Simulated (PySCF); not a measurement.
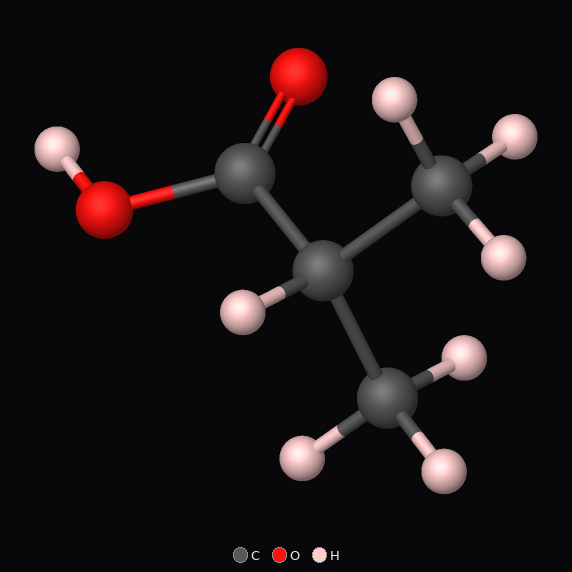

Source: calculation with PySCF.

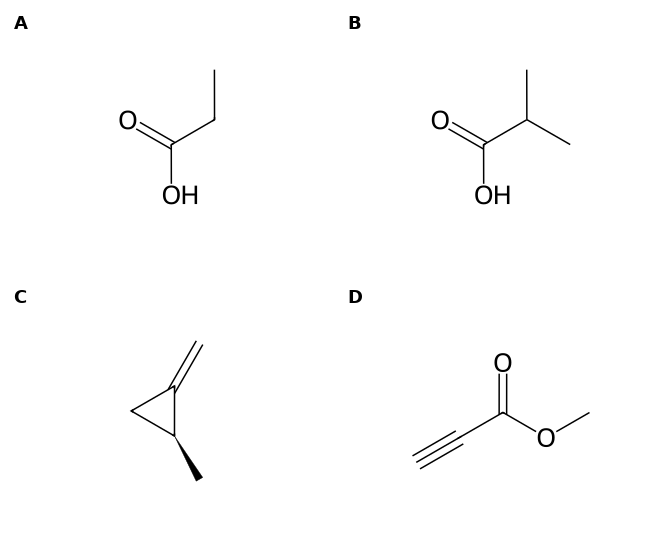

The first picture shows one of the molecules drawn in the second. Which?

B, `CC(C)C(=O)O`.

Cost: 4 timed runs behind this (inputs of 10 to 14 atoms) needed 8.1 to 13 s of wall time each, on one thread (processor not recorded).
